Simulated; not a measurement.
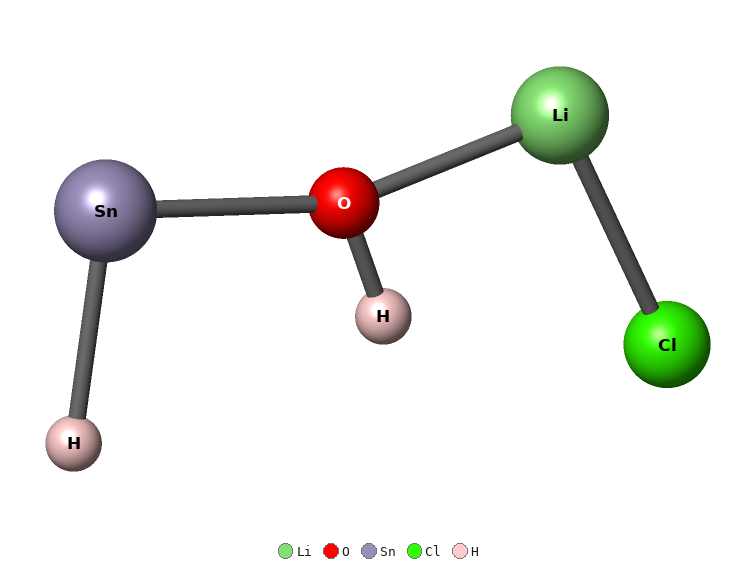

The picture shows a molecular structure as a ball-and-stick model. Every bond is drawn as one stick, whatever its order.

Computed geometry: PBE0-D4/def2-TZVP optimisation. No frequency run is at hand to confirm it as a minimum.

Which formula does it have?

ClH2LiOSn, 6 atoms: 1 chlorine, 2 hydrogen, 1 lithium, 1 oxygen and 1 tin.

How many bonds of each kind are drawn?

1 Li–O, 1 Sn–H, 1 O–Sn, 1 O–H, 1 Cl–Li. Sticks follow a distance rule.

The parts below concern this one geometry. Atoms keep their numbers from picture to picture.

Geometry

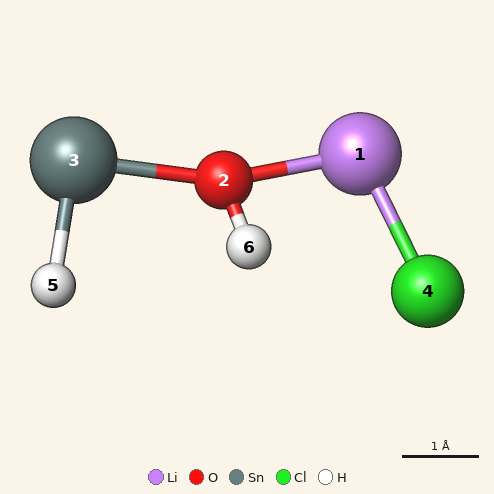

Atoms carry their numbers in the input. No frequency run is at hand to confirm it as a minimum.

What is the geometry at Li1?

Li1 has 2 neighbours (O2 at 1.87, Cl4 at 2.09 Å); the arrangement is bent.

Describe the coordination of atom 3.

Sn3 has 2 neighbours (O2 at 2.01, H5 at 1.78 Å); the arrangement is bent.

Describe the coordination of atom 2.

O2 has 3 neighbours (Li1 at 1.87, Sn3 at 2.01, H6 at 0.98 Å); the arrangement is T-shaped.

Dipole moment

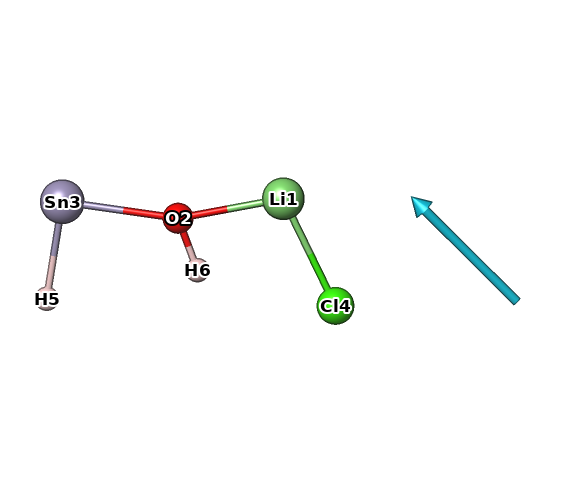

The arrow beside the molecule shows the direction of the dipole moment, from the negative to the positive end (its length means nothing). No frequency run is at hand to confirm it as a minimum. Level of theory: RKS PBE0-D4/def2-TZVP, core potentials on Sn.

Estimate the dipole moment.

7.87 D; it points from the side of Cl4 to the side of Sn3 (the outermost atoms at the two ends).

Electronic properties

No frequency run is at hand to confirm it as a minimum. Level of theory: RKS PBE0-D4/def2-TZVPP, core potentials on Sn.

Computed properties:

- HOMO energy (Kohn–Sham orbital): −6.75 eV
- LUMO energy (Kohn–Sham orbital): −3.18 eV
- HOMO–LUMO gap: 3.58 eV

Charges

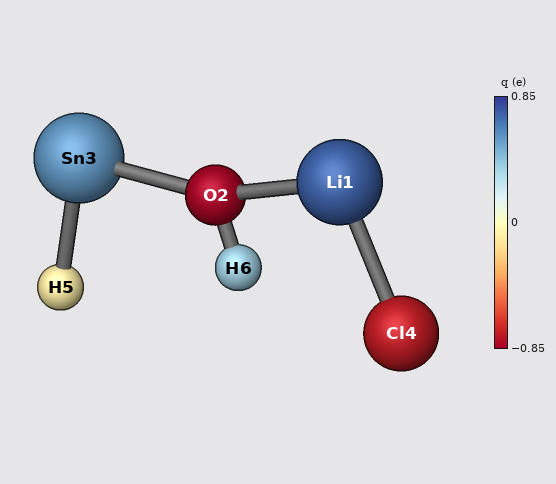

Atoms are coloured by their Mulliken charges. No frequency run is at hand to confirm it as a minimum. Level of theory: RKS PBE0-D4/def2-TZVP, core potentials on Sn.

Give the Mulliken charges atom by atom.

| atom | value (e) |
| --- | --- |
| Li1 | 0.72 |
| O2 | −0.82 |
| Sn3 | 0.56 |
| Cl4 | −0.74 |
| H5 | −0.09 |
| H6 | 0.37 |

Mulliken values depend strongly on the basis set and can even reverse the polarity of a bond.

Wall times with 6 atoms in the input: PBE0-D4/def2-TZVPP, 2.8 s; PBE0-D4/def2-TZVP, 50 s. They ran on 2 threads of Arm Neoverse V1. Launch command: `dft run in.yaml --threads 2 --pin off --events-out ev --progress --plain --max-ram 4352MiB`. Each time covers all that its run computed. The hosts were shared, so the times are rough. The program was a development build.
